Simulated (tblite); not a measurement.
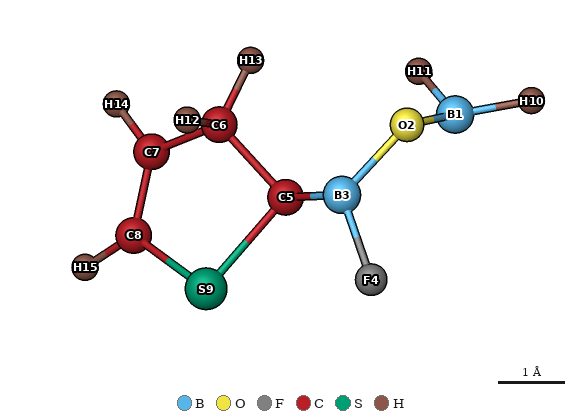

Starting structure of C₄H₆B₂FOS (multiplicity 2). A ball-and-stick model, seen at a tilt.

Level of theory: GFN2-xTB geometry optimisation, gas phase (tblite).

```xyz
15

B     2.7518   -0.2008   -0.7651
O     2.1518   -1.2904   -0.0034
B     0.7880   -1.5867   -0.4236
F     0.6546   -2.6529   -1.4008
C    -0.1194   -0.3211   -0.6682
C    -0.5366    0.4165    0.5747
C    -1.7289    1.2059    0.2810
C    -2.5470    0.7253   -0.6156
S    -1.8114   -0.8470   -1.1880
H     3.8885   -0.3191   -1.0778
H     2.4722    0.9057   -0.3870
H    -0.8421   -0.3895    1.2987
H     0.2998    1.0235    1.0080
H    -1.9413    2.1644    0.7941
H    -3.4842    1.1739   -0.9547
```

### Where does the relaxation end?

Over 120 geometry steps the energy falls by 71.7 kcal/mol. H10 moves most after the best rigid fit: 1.94 Å. Largest moves by element: H 1.94 Å, O 0.82 Å, B 0.80 Å, F 0.74 Å, C 0.55 Å, S 0.25 Å. Near-neighbour distances that change, for instance: B1–O2 1.459 → 1.298 Å, O2–B3 1.458 → 1.325 Å, C5–S9 1.847 → 1.730 Å, B3–F4 1.452 → 1.356 Å. Bond angles that change, for instance: B1–O2–B3 112.7° → 177.2°, C6–C5–S9 96.8° → 111.2°, B3–C5–S9 110.0° → 123.3°. Cost: 0.85 s on 1 thread of Arm Neoverse V1 (shared host).

Final geometry:

```xyz
15

B     3.1914   -0.5286   -0.2658
O     1.9841   -0.8113   -0.6491
B     0.7770   -1.1401   -1.0848
F     0.7137   -2.1746   -1.9597
C    -0.4871   -0.4234   -0.6510
C    -0.5486    0.7262    0.3092
C    -1.9773    1.1242    0.4500
C    -2.8296    0.4058   -0.2734
S    -2.0635   -0.8466   -1.2237
H     3.6343   -1.0478    0.6984
H     3.8247    0.2667   -0.8683
H    -0.1207    0.4456    1.2814
H     0.0591    1.5675   -0.0508
H    -2.2655    1.9361    1.0948
H    -3.8963    0.5079   -0.3348
```

The end point in the same view:

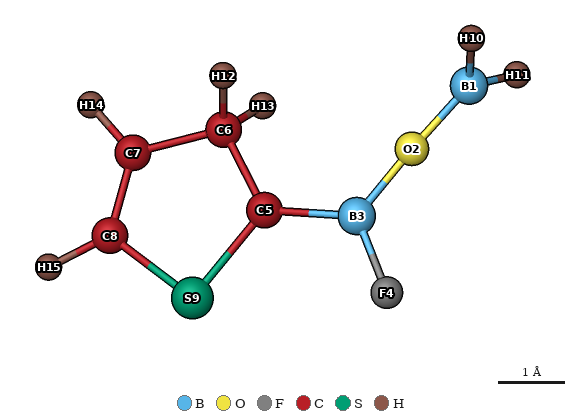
